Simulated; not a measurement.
# Magnetic state of free-standing square Fe monolayer from several starts

Wanted: the moments of free-standing square Fe monolayer and the energy of each order that was tried.

Calculated with an electronic-structure code; PBEsol; plane-wave spin-polarised DFT, collinear, PAW, relaxation of atoms; PAW set soft_1.

### Step 1. The starting structure

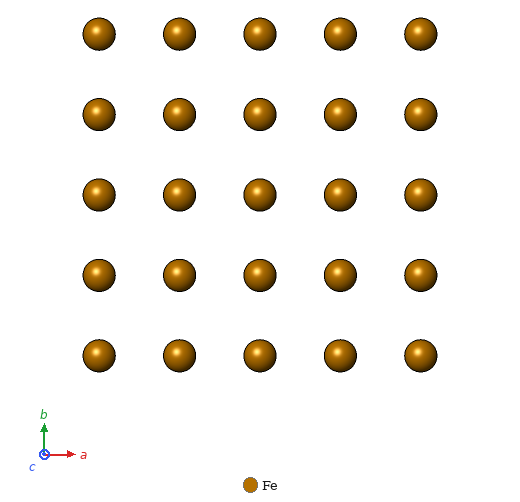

Start, viewed from above; iron orange. 4×4×1 cells are drawn. Some periodic images of atoms are drawn too.

The cell holds 1 atom: 1 Fe. Its edges and angles: a = 2.822 Å, b = 2.822 Å, c = 14.000 Å, α = 90.0°, β = 90.0°, γ = 90.0°. model lattice. Vacuum lies along c.

### Step 2. A first, coarse relaxation

input.yaml

```yaml
crystal:
  lattice:
    - [2.822, 0.0, 0.0]
    - [0.0, 2.822, 0.0]
    - [0.0, 0.0, 14.0]
  atoms:
    - { symbol: Fe, position: [0.0, 0.0, 0.5], spin: 2.8 }
magnetization:
  spin_polarized: true
kpoints:
  mp_grid: { grid: [10, 10, 1] }
hamiltonian:
  xc: pbesol
  pseudopotentials: { kind: paw, paw: { folder: soft_1 }, xc_functional: pbe }
scf:
  occupations: { method: fermi_dirac, width: 0.1 }
  lower_state_search: "off"
relax:
  adjacent_minimum: "off"
  f_tol: 0.05
  max_steps: 40
```

Started as:

```sh
$ dft run input.yaml --threads 4 --pin off --max-ram 8192MiB --backend cpu --events-out ev --progress --plain --runs-dir out
```

Numbers of over 12 decimals in the logs are rounded to 6 here.

The program printed:

```text
Engine: dft, aarch64-unknown-linux-gnu
Pseudopotentials: kind: paw
Pseudopotential: Fe, paw, valence charge 16, recommended cutoff 420 eV (normal), soft_1/Fe.paw
Functional definition: PBEsol
  exchange = pbesol_x
  correlation = pbesol_c
Crystal: 1 atoms, lattice volume = 111.492 Å³
Basis set: ecut = 420 eV, 2219 PW (Γ), exchange–correlation on 40×40×192 points (8 copies of the dense FFT grid, shifted against one another)
Bands: 14, of which v1, the nominal top of the filled ones, is band 8 counted from 1 (7 counted from 0)
Symmetry: 16 space group operations
Space group: P4/mmm (ITA 123), of the structure as read, at distance tolerance 4.8e-5 Å
Magnetic group: BNS 123.339 (UNI 999), of the structure as read, at distance tolerance 4.8e-5 Å
k-points: 21 of 100
Non-local potential: Fe, projectors of the file, l = 0: 3, l = 1: 2, l = 2: 3, l = 3: 1
PAW form: soft (Blöchl's): semilocal exchange-correlation on the pseudo side does not see the compensation charge
PAW frozen core: Fe, regenerated for the run's functional, and the local potential with it (the file was generated under x = pbe(κ = 0.804, μ = 0.219515), c = pbe(β = 0.066725))
PAW one-centre angular grid: Fe, 590 points (default); XC on 64 Gauss nodes
Initial density: superposition of atomic densities (neutral atoms: chi_scale 0, normalization atom)
Starting moments: Σ|m| = 2.8 μB on 1 of 1 site
Initial wavefunctions: pseudopotential atomic-orbital guess
Functional: x = pbesol(κ = 0.804, μ = 0.123457), c = pbesol(β = 0.046)
SCF iter   1: F=—  HF=-4445.988840 eV  |F-HF|=—  |Δ(HF+E_count)|=         —  Δρ=3.01e-2 (↑3.01e-2 ↓2.05e-2)  dr2=2.38e0  dr2_m=1.78e-1  M=3.007 μB ∫|m|=3.013 μB  β_m=1.00  ethr=3.10e-3  ⟨swp⟩=6.0  Hψ=3211  notcnv=0
preconditioner: auto → LDOS  [metal: Δε(μ)=0.007 eV  Ē_g=7.130 eV  σ=0.100 eV  W_gap=0.02  n_scr=8 (ndim 8)  ℏωp=9.9 eV  f_vac=0.681  D(μ)=3.18/eV (n_scr^D=22)]
spin=Collinear: LDOS preconditioning applied to the charge; magnetization (m = ρ↑ − ρ↓) channel mixes plain (no charge-response kernel on spin).
SCF iter   2: F=—  HF=-4445.814075 eV  |F-HF|=—  |Δ(HF+E_count)|=   1.75e-1  Δρ=1.75e-2 (↑1.75e-2 ↓6.75e-3)  dr2=6.85e-1  dr2_m=7.84e-2  M=3.181 μB ∫|m|=3.202 μB  β_m=1.00  ethr=3.10e-3  ⟨swp⟩=2.5  Hψ=1358  notcnv=0  defer=9
SCF iter   3: F=—  HF=-4445.696100 eV  |F-HF|=—  |Δ(HF+E_count)|=   1.18e-1  Δρ=6.11e-3 (↑6.11e-3 ↓4.11e-3)  dr2=1.30e-1  dr2_m=1.41e-2  M=3.239 μB ∫|m|=3.269 μB  β_m=1.00  ethr=3.10e-3  ⟨swp⟩=2.4  Hψ=821  notcnv=0  defer=9
SCF iter   4: F=—  HF=-4445.711475 eV  |F-HF|=—  |Δ(HF+E_count)|=   1.54e-2  Δρ=3.77e-3 (↑2.80e-3 ↓3.77e-3)  dr2=1.97e-2  dr2_m=3.93e-3  M=3.266 μB ∫|m|=3.305 μB  β_m=1.00  ethr=8.16e-4  ⟨swp⟩=2.2  Hψ=993  notcnv=0  defer=8
SCF iter   5: F=—  HF=-4445.747367 eV  |F-HF|=—  |Δ(HF+E_count)|=   3.59e-2  Δρ=1.80e-3 (↑1.80e-3 ↓1.22e-3)  dr2=3.24e-3  dr2_m=1.21e-3  M=3.278 μB ∫|m|=3.322 μB  β_m=1.00  ethr=1.23e-4  ⟨swp⟩=2.2  Hψ=1050  notcnv=0  defer=8
SCF iter   6: F=—  HF=-4445.766382 eV  |F-HF|=—  |Δ(HF+E_count)|=   1.90e-2  Δρ=9.20e-4 (↑8.85e-4 ↓9.20e-4)  dr2=5.16e-4  dr2_m=5.58e-4  M=3.291 μB ∫|m|=3.339 μB  β_m=0.30  ethr=2.02e-5  ⟨swp⟩=1.8  Hψ=817  notcnv=0  defer=8
Mixer restart at iter 6: flushing history
spin-set hold released at iteration 6 (site moments contracting): the magnetisation degrees of freedom join the quasi-Newton model from the next iteration; the mixer history was flushed
SCF iter   7: F=—  HF=-4445.779029 eV  |F-HF|=—  |Δ(HF+E_count)|=   1.26e-2  Δρ=1.04e-3 (↑7.27e-4 ↓1.04e-3)  dr2=5.12e-4  dr2_m=6.48e-4  M=3.296 μB ∫|m|=3.345 μB  β_m=0.65  ethr=3.23e-6  ⟨swp⟩=2.2  Hψ=853  notcnv=0  defer=8
SCF iter   8: F=—  HF=-4445.792080 eV  |F-HF|=—  |Δ(HF+E_count)|=   1.31e-2  Δρ=4.12e-4 (↑4.12e-4 ↓3.00e-4)  dr2=5.19e-5  dr2_m=1.09e-4  M=3.305 μB ∫|m|=3.358 μB  β_m=0.74  ethr=3.20e-6  ⟨swp⟩=2.0  Hψ=1127  notcnv=0  defer=8
SCF iter   9: F=—  HF=-4445.792238 eV  |F-HF|=—  |Δ(HF+E_count)|=   1.57e-4  Δρ=3.70e-4 (↑1.08e-4 ↓3.70e-4)  dr2=2.14e-4  dr2_m=1.91e-5  M=3.307 μB ∫|m|=3.360 μB  β_m=0.68  ethr=3.25e-7  ⟨swp⟩=2.0  Hψ=1098  notcnv=0  defer=8
SCF iter  10: F=—  HF=-4445.792207 eV  |F-HF|=—  |Δ(HF+E_count)|=   3.04e-5  Δρ=5.05e-5 (↑5.05e-5 ↓4.70e-5)  dr2=1.21e-5  dr2_m=4.10e-7  M=3.305 μB ∫|m|=3.358 μB  β_m=0.83  ethr=3.25e-7  ⟨swp⟩=2.5  Hψ=860  notcnv=0  defer=8
SCF iter  11: F=—  HF=-4445.792209 eV  |F-HF|=—  |Δ(HF+E_count)|=   2.14e-6  Δρ=2.90e-5 (↑2.90e-5 ↓2.27e-5)  dr2=3.17e-6  dr2_m=5.70e-8  M=3.304 μB ∫|m|=3.358 μB  β_m=0.88  ethr=7.55e-8  ⟨swp⟩=1.0  Hψ=581  notcnv=0  defer=8
SCF iter  12: F=-4445.792210 eV  HF=-4445.792210 eV  |F-HF|=1.14e-8  |Δ(HF+E_count)|=   5.16e-7  Δρ=2.61e-6 (↑1.92e-6 ↓2.61e-6)  dr2=1.58e-8  dr2_m=1.11e-9  M=3.304 μB ∫|m|=3.358 μB  ethr=6.25e-10  ⟨swp⟩=3.3  Hψ=2133  notcnv=0
SCF 1 converged in 12 iterations: F = -4445.792210 eV  dr2 = 1.58e-8
[...]
relax step   1: F+E_penalty+E_count = -4445.79220982 eV  Δ(F+E_penalty+E_count) = +0.000e0 eV  max|allowed force component| = 0.000e0 eV/Å  Δτ_max = 0.0000 Å  (12 SCF iters, accepted)
SCF converged after 12 iterations
Magnetization: 3.3037 μB (9.6519 up, 6.3481 down)
Absolute magnetization: 3.3577 μB (∫|ρ↑−ρ↓|, with the PAW one-centre terms)
Spin contamination: 0.0563 ħ² per cell (⟨S²⟩ above its minimum at these occupations)
Per-site moments (μB) at R_I (Å): [(3.232900, 1.164075)]
Free energy (F): -4445.792210 eV
Harris-Foulkes:  -4445.792210 eV  (|F-HF|=1.14e-8)
Internal energy: -4445.708676 eV  (E = F + TS)
E sigma→0 (E₀):  -4445.750443 eV
Entropy (-TS):   -0.083534 eV (-83.534 meV/atom)
Fermi energy:    -1.582965 eV
--- Per-component energies (eV) ---
  E_band       = -534.023342
  E_kinetic    = 321.700239
  E_local      = -8217.120851  (includes V_loc(G=0)·N_el)
  E_nonlocal   = 299.279936
  E_hartree    = 3763.721611
  E_xc         = -103.717515
  E_vxc        = -133.477984  (∫ρ·V_xc dr)
  E_paw        = -1355.500705  (= ΣΔE_a)
  E_vpaw       = -331.847311  (= ΣTr[D̂ρ^β])
  E_aug_tail   = -0.001002  (compensation charges beyond the density's cutoff)
  E_ewald      = 845.750409
  E_core_change = 0.179202  (= ΣΔE_core)
  E_smearing   = -0.083534  (= −TS)
  E_closure    = -0.000000  (closes the sum)
  Σ components = -4445.792210   (vs F -4445.792210, Δ=0.00e0)
--- Forces (eV/Å), atoms counted from 1 ---
  atom   1  Fe    -0.00000000    -0.00000000     0.00000000
  max |Σ_I F_I| component: 1.77e-30 eV/Å
--- Relaxed structure (1 steps of the walk, 1 accepted, 0 SCFs on fresh bases) ---
  F+E_penalty+E_count = -4445.79220982 eV   max|allowed force component| = 0.000e0 eV/Å
  atoms:
    - { symbol: Fe, position: [0.0, 0.0, 0.5] }
```

Elapsed: 1 s, on 4 threads of Arm Neoverse V2, shared host; peak memory 0.34 GiB; 3.5 s of CPU time.

The forces vanish from the start, and no atom moves.

### Step 3. Relaxing the structure

Against step 2, at the same geometry, the k-mesh and the force threshold change.

Edit input.yaml of step 2 so:

```diff
@@ -10,3 +10,3 @@
 kpoints:
-  mp_grid: { grid: [10, 10, 1] }
+  mp_grid: { grid: [16, 16, 1] }
 hamiltonian:
@@ -19,3 +19,3 @@
   adjacent_minimum: "off"
-  f_tol: 0.05
-  max_steps: 40
+  f_tol: 0.01
+  max_steps: 60
```

The program printed:

```text
[...]
Crystal: 1 atoms, lattice volume = 111.492 Å³
Basis set: ecut = 420 eV, 2219 PW (Γ), exchange–correlation on 40×40×192 points (8 copies of the dense FFT grid, shifted against one another)
Bands: 14, of which v1, the nominal top of the filled ones, is band 8 counted from 1 (7 counted from 0)
[... 1 set-up line as in the run before ...]
[...]
k-points: 45 of 256
[...]
Starting moments: Σ|m| = 2.8 μB on 1 of 1 site
[...]
SCF iter   1: F=—  HF=-4445.992489 eV  |F-HF|=—  |Δ(HF+E_count)|=         —  Δρ=3.04e-2 (↑3.04e-2 ↓1.99e-2)  dr2=2.31e0  dr2_m=1.92e-1  M=3.048 μB ∫|m|=3.051 μB  β_m=1.00  ethr=3.10e-3  ⟨swp⟩=5.8  Hψ=6816  notcnv=0
[...]
SCF iter  12: F=-4445.787456 eV  HF=-4445.787456 eV  |F-HF|=2.05e-9  |Δ(HF+E_count)|=   1.88e-7  Δρ=1.91e-6 (↑1.31e-6 ↓1.91e-6)  dr2=6.68e-9  dr2_m=5.04e-10  M=3.280 μB ∫|m|=3.343 μB  ethr=6.25e-10  ⟨swp⟩=4.1  Hψ=3496  notcnv=0
SCF 1 converged in 12 iterations: F = -4445.787456 eV  dr2 = 6.68e-9
[...]
relax step   1: F+E_penalty+E_count = -4445.78745592 eV  Δ(F+E_penalty+E_count) = +0.000e0 eV  max|allowed force component| = 0.000e0 eV/Å  Δτ_max = 0.0000 Å  (12 SCF iters, accepted)
SCF converged after 12 iterations
Magnetization: 3.2795 μB (9.6398 up, 6.3602 down)
Absolute magnetization: 3.3431 μB (∫|ρ↑−ρ↓|, with the PAW one-centre terms)
[...]
Per-site moments (μB) at R_I (Å): [(3.219046, 1.164075)]
Free energy (F): -4445.787456 eV
[...]
Internal energy: -4445.701871 eV  (E = F + TS)
E sigma→0 (E₀):  -4445.744663 eV
Entropy (-TS):   -0.085585 eV (-85.585 meV/atom)
Fermi energy:    -1.579141 eV
[...]
--- Relaxed structure (1 steps of the walk, 1 accepted, 0 SCFs on fresh bases) ---
  F+E_penalty+E_count = -4445.78745592 eV   max|allowed force component| = 0.000e0 eV/Å
  atoms:
    - { symbol: Fe, position: [0.0, 0.0, 0.5] }
```

Elapsed: 1.8 s, on 4 threads; peak memory 0.41 GiB; 6.3 s of CPU time.

The forces vanish from the start, and no atom moves.

### Step 4. Start 1: ferro +

The first start has every moment pointing the same way.

Edit input.yaml of step 3 so:

```diff
@@ -17,5 +17,6 @@
   lower_state_search: "off"
-relax:
-  adjacent_minimum: "off"
-  f_tol: 0.01
-  max_steps: 60
+checkpoint:
+  write: ground.run
+  compress: false
+  write_wavefunctions: false
+  write_every: 100000
```

The program printed:

```text
[...]
Crystal: 1 atoms, lattice volume = 111.492 Å³
Basis set: ecut = 420 eV, 2219 PW (Γ)
Bands: 14, of which v1, the nominal top of the filled ones, is band 8 counted from 1 (7 counted from 0)
[... 1 set-up line as in the run before ...]
[...]
k-points: 45 of 256
[...]
Starting moments: Σ|m| = 2.8 μB on 1 of 1 site
[...]
SCF iter   1: F=—  HF=-4445.992483 eV  |F-HF|=—  |Δ(HF+E_count)|=         —  Δρ=3.04e-2 (↑3.04e-2 ↓1.99e-2)  dr2=2.31e0  dr2_m=1.92e-1  M=3.048 μB ∫|m|=3.051 μB  β_m=1.00  ethr=3.10e-3  ⟨swp⟩=5.8  Hψ=6818  notcnv=0
[...]
SCF iter  12: F=-4445.787450 eV  HF=-4445.787450 eV  |F-HF|=1.22e-9  |Δ(HF+E_count)|=   2.02e-7  Δρ=1.83e-6 (↑1.28e-6 ↓1.83e-6)  dr2=6.11e-9  dr2_m=4.74e-10  M=3.280 μB ∫|m|=3.343 μB  ethr=6.25e-10  ⟨swp⟩=2.2  Hψ=2375  notcnv=0
SCF 1 converged in 12 iterations: F = -4445.787450 eV  dr2 = 6.11e-9
[...]
SCF converged after 12 iterations
Magnetization: 3.2795 μB (9.6398 up, 6.3602 down)
Absolute magnetization: 3.3431 μB (∫|ρ↑−ρ↓|, with the PAW one-centre terms)
[...]
Per-site moments (μB) at R_I (Å): [(3.219049, 1.164075)]
Free energy (F): -4445.787450 eV
[...]
Internal energy: -4445.701864 eV  (E = F + TS)
E sigma→0 (E₀):  -4445.744657 eV
Entropy (-TS):   -0.085586 eV (-85.586 meV/atom)
Fermi energy:    -1.579184 eV
[...]
```

It took 1.7 s on 4 threads; peak memory 0.39 GiB.

Site moment by atom:

```csv
atom,site moment (μB)
Fe1,3.22
```

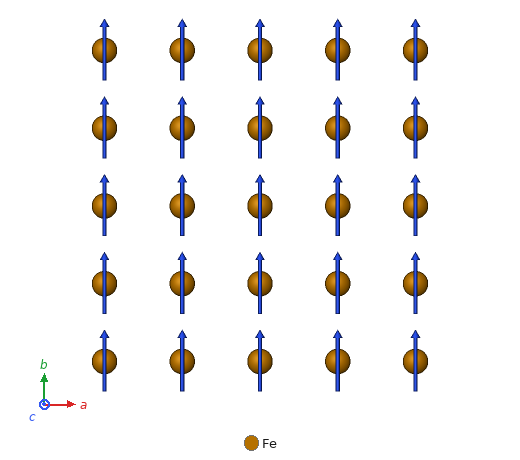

Site moment as arrows, the longest 3.22 μB. Up and down stand for the sign. Arrows give size and sign along the axis of quantisation, drawn up and down the page. 4×4×1 cells are drawn. Some periodic images of atoms are drawn too.

The run ends ferromagnetic, with moments up to 3.22 μB.

### Step 5. Start 2: antiferro q=(1/2,1/2,0) +−

Wavevectors q are in fractions of the reciprocal vectors of the first cell as typed.

Now an order with opposed moments, at the same cutoff and smearing.

The cell is doubled to 2 atoms to hold this order.

input.yaml, the sections that differ from step 4:

```yaml
crystal:
  lattice:
    - [5.644, 0.0, 0.0]
    - [2.822, 2.822, 0.0]
    - [0.0, 0.0, 14.0]
  atoms:
    - { symbol: Fe, position: [0.0, 0.0, 0.5], spin: 2.8 }
    - { symbol: Fe, position: [0.5, 0.0, 0.5], spin: -2.8 }
kpoints:
  mp_grid: { grid: [8, 16, 1] }
# magnetization, hamiltonian, scf, checkpoint: as in step 4
```

The program printed:

```text
[...]
Crystal: 2 atoms, lattice volume = 222.983 Å³
Basis set: ecut = 420 eV, 4383 PW (Γ)
Bands: 23, of which v1, the nominal top of the filled ones, is band 16 counted from 1 (15 counted from 0)
[... 1 set-up line as in the run before ...]
[...]
k-points: 25 of 128
[...]
Starting moments: Σ|m| = 5.6 μB on 2 of 2 sites
Starting magnetic order: antiferromagnet; a translation exchanges its spin sublattices: spin-degenerate at every k-point
[...]
SCF iter   1: F=—  HF=-8891.417171 eV  |F-HF|=—  |Δ(HF+E_count)|=         —  Δρ=2.64e-2 (↑2.64e-2 ↓2.64e-2)  dr2=4.81e0  dr2_m=3.73e-1  M=0.000 μB ∫|m|=6.057 μB  β_m=1.00  ethr=3.10e-3  ⟨swp⟩=6.8  Hψ=2834  notcnv=0
[...]
SCF iter  14: F=-8891.082072 eV  HF=-8891.082072 eV  |F-HF|=1.96e-10  |Δ(HF+E_count)|=   1.07e-8  Δρ=1.14e-6 (↑1.14e-6 ↓1.14e-6)  dr2=2.15e-9  dr2_m=1.24e-9  M=0.000 μB ∫|m|=6.814 μB  ethr=3.13e-10  ⟨swp⟩=2.5  Hψ=1107  notcnv=0
SCF 1 converged in 14 iterations: F = -8891.082072 eV  dr2 = 2.15e-9
[...]
SCF converged after 14 iterations
Magnetization: 0.0000 μB (16.0000 up, 16.0000 down)
Absolute magnetization: 6.8136 μB (∫|ρ↑−ρ↓|, with the PAW one-centre terms)
[...]
Per-site moments (μB) at R_I (Å): [(3.194038, 1.164075), (-3.194038, 1.164075)]
Free energy (F): -8891.082072 eV
[...]
Internal energy: -8890.785215 eV  (E = F + TS)
E sigma→0 (E₀):  -8890.933644 eV
Entropy (-TS):   -0.296856 eV (-148.428 meV/atom)
Fermi energy:    -1.603105 eV
[...]
```

The job ended after 2.1 s (4 threads; peak memory 0.56 GiB; 7.4 s of CPU time).

Site moment by atom:

```csv
atom,site moment (μB)
Fe1,3.19
Fe2,-3.19
```

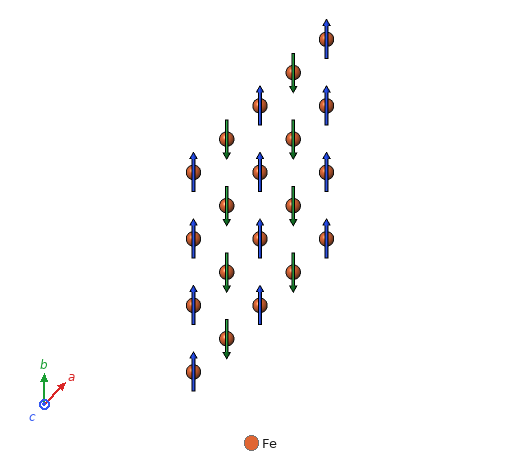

Site moment as arrows, the longest 3.19 μB. Up and down stand for the sign. Arrows give size and sign along the axis of quantisation, drawn up and down the page. The two directions have two colours. 2×3×1 cells are drawn. Some periodic images of atoms are drawn too.

The run ends antiferromagnetic, with moments up to 3.19 μB, 246 meV an atom above the first run in free energy.

### Step 6. Order 3, typed as antiferro q=(0,1/2,0) +−

The density is converged from the given moments; the state reached depends on that start.

This order needs a doubled cell of 2 atoms.

This run holds the same structure in another cell (a 5.644 → 2.822 Å, b 3.991 → 5.644 Å, γ 45.0 → 90.0°).

input.yaml, the sections that differ from step 5:

```yaml
crystal:
  lattice:
    - [2.822, 0.0, 0.0]
    - [0.0, 5.644, 0.0]
    - [0.0, 0.0, 14.0]
  atoms:
    - { symbol: Fe, position: [0.0, 0.0, 0.5], spin: 2.8 }
    - { symbol: Fe, position: [0.0, 0.5, 0.5], spin: -2.8 }
kpoints:
  mp_grid: { grid: [16, 8, 1] }
# magnetization, hamiltonian, scf, checkpoint: as in step 5
```

The program printed:

```text
[...]
Crystal: 2 atoms, lattice volume = 222.983 Å³
Basis set: ecut = 420 eV, 4389 PW (Γ)
Bands: 23, of which v1, the nominal top of the filled ones, is band 16 counted from 1 (15 counted from 0)
Symmetry: 8 space group operations
[...]
k-points: 45 of 128
[...]
Starting moments: Σ|m| = 5.6 μB on 2 of 2 sites
[...]
SCF converged after 16 iterations
Magnetization: 0.0000 μB (16.0000 up, 16.0000 down)
Absolute magnetization: 6.7624 μB (∫|ρ↑−ρ↓|, with the PAW one-centre terms)
[...]
Per-site moments (μB) at R_I (Å): [(3.199931, 1.164075), (-3.199931, 1.164075)]
Free energy (F): -8891.263315 eV
[...]
Internal energy: -8891.039042 eV  (E = F + TS)
E sigma→0 (E₀):  -8891.151178 eV
Entropy (-TS):   -0.224274 eV (-112.137 meV/atom)
Fermi energy:    -1.523272 eV
[...]
```

The job ended after 3.2 s (4 threads; peak memory 0.64 GiB).

Site moment by atom:

```csv
atom,site moment (μB)
Fe1,3.20
Fe2,-3.20
```

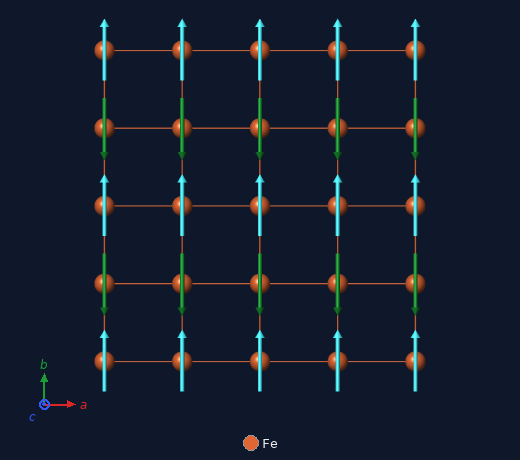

Site moment as arrows, the longest 3.20 μB. Up and down stand for the sign. Arrows give size and sign along the axis of quantisation, drawn up and down the page. The two directions have two colours. 4×2×1 cells are drawn. Some periodic images of atoms are drawn too.

The run ends antiferromagnetic, with moments up to 3.20 μB, 156 meV an atom above the first run in free energy.

### Step 7. Ranking

Lowest of the starts tried; no proof of the ground state. Ranking, by row:

```csv
typed order,final state,order kept,energy over the lowest (meV an atom),energy (meV a magnetic atom),largest moment (μB),net moment (μB a cell),atoms
ferro +,ferromagnetic,yes,0,0,3.219,3.28,1
"antiferro q=(0,1/2,0) +-",antiferromagnetic,yes,155.8,155.8,3.2,0,2
"antiferro q=(1/2,1/2,0) +-",antiferromagnetic,yes,246.4,246.4,3.194,0,2
```

### Step 8. Do the couplings give these energies?

Couplings from a run on the lowest state (constrained moments), the nearest shells, then any above a tenth of the largest J:

```csv
pair,distance (Å),mean J (meV),range within the shell (meV)
Fe–Fe,2.82,23.5,0
Fe–Fe,3.99,5.31,0
```

With E = −Σ J e·e over ordered pairs, summed pair by pair out to 5.64 Å, the orders cost (meV a magnetic atom):

```csv
typed order,self-consistent,from the couplings
ferro +,0.0,0.0
"antiferro q=(0,1/2,0) +-",155.8,136.4
"antiferro q=(1/2,1/2,0) +-",246.4,188.0
```

### Step 9. Results

| Quantity | Value |
| --- | --- |
| lowest state found | ferromagnetic (typed ferro +) |
| largest site moment in that state | 3.22 μB |
| net moment a cell in that state | 3.28 μB |
| next state | antiferromagnetic, 156 meV a magnetic atom higher |

What this shows: Of the runs that finished, the ferromagnetic state from the start «ferro +» lies lowest, with moments up to 3.22 μB, 156 meV a magnetic atom below the next, an antiferromagnetic state. The moments on Fe change by no more than 1 % between the orders, so they keep their size. The couplings rank the orders as the self-consistent runs do; the largest miss is 58.4 meV, on an order at 246 meV.

Caveats: Only free energies at a smearing of 0.1 eV are compared; with states at the Fermi level the differences shift at zero width. Only 3 distinct end states were reached, which is no proof of the ground state: further patterns and wavevectors are not in the ranking. The program's own search for lower states was off in the run that this rests on.

[Logs and program files are shortened in this print: banners, set-up blocks, solver, clock and traceback lines can be left out without a mark of their own.]

[Logs are printed without paths, hosts, clocks, repeated set-up lines and the standing remarks that a program may print on its own settings, such as how far it seeks lower states.]

[Hosts, paths, dates, database ids (printed as entryN), source tags and the programs' standing remarks are cut or masked in the printed files.]

[Where a cell is said to come from a database of computed structures, the database is the Materials Project.]
